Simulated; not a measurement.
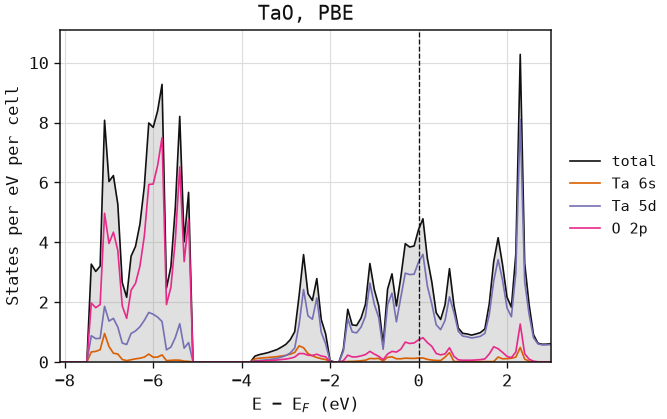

Density of states. Energies are counted from the Fermi level. The partial curves are projected on Löwdin-orthogonalised atomic shells.

System: TaO (sheet), 4 atoms in the cell; a = 3.13 Å, b = 3.13 Å, c = 33.49 Å, α = 90.00°, β = 90.00°, γ = 120.00°.

DFT PBE, scalar-relativistic, plane waves, PAW, no spin polarisation, 18×18×1 k mesh, Gaussian smearing of 0.1 eV.

Q: Metal or insulator, and how many states lie at the Fermi level?

A: It is a metal. The density of states at the Fermi level is about 4.1 per eV and cell (mean within 0.25 eV), or 1 per atom.

Q: What carries the states at the Fermi level?

A: By projected weight, the states within 0.3 eV of the Fermi level are Ta 5d (80 %) and O 2p (20 %).

The structure is an invented one, so it need not be a known or stable phase. The starting guess was a poor one. Spin-orbit coupling is left out, which matters for Ta.

Run time: the PBE single point behind this (4 atoms in its input) took 2 min of wall time on one thread of AMD EPYC 7R43 (Zen 3), with a peak memory of 0.72 GiB. The host was shared with other jobs. The program was a development build.
